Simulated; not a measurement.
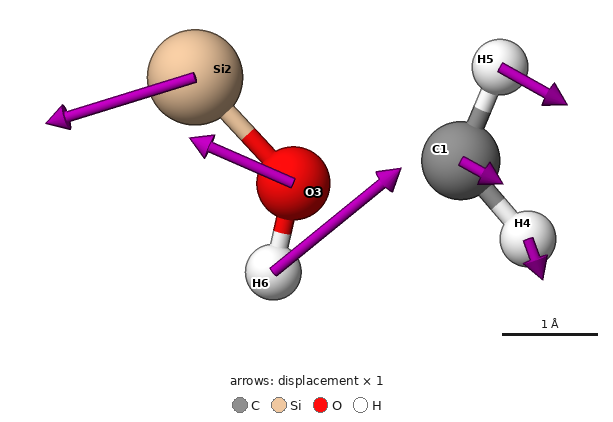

This is a relaxation of CH3OSi (multiplicity 2). The starting structure is drawn; purple arrows show the displacements, at their true length. The two geometries are superimposed by the best rigid fit.

The picture is a ball-and-stick view, seen at a tilt.

Computed with UKS PBE-D4/def2-SVP. Set-up: force threshold 0.03 eV/Å; at most 250 steps.

**Describe the change and its energy.**

H6 moves most after the best rigid fit: 1.79 Å. By element the largest moves are H 1.79 Å, Si 1.69 Å, O 1.21 Å, C 0.52 Å. Among the contacts that change: C1–O3 1.811 → 3.396 Å, O3–H6 0.970 → 2.296 Å, C1–H6 2.349 → 1.100 Å, Si2–O3 1.522 → 1.545 Å. New bonds form, among them: C1–H6 (2.35 → 1.10 Å). Bonds break, among them: O3–H6 (0.97 → 2.30 Å). Bond angles that change, for instance: H4–C1–H5 115.9° → 119.0°. The energy falls by 5.100 eV in 31 accepted moves (35 points after the start). Largest force component: 5.7 eV/Å at the start, 0.02 eV/Å at the end. The line search rejected the trial steps at points 25, 27, 30, 33 of the run, counted from 0. The forces were under the threshold at step 24 (counted from 0), but the run went on from there.

Time and hardware: the run behind this (6 atoms in its input) took 24 s of wall time on 2 threads of Intel Xeon 6975P-C. The command was `dft run in.yaml --threads 2 --pin off --events-out ev --progress --plain --max-ram 4352MiB`. The host was shared with other jobs. The program was a development build.
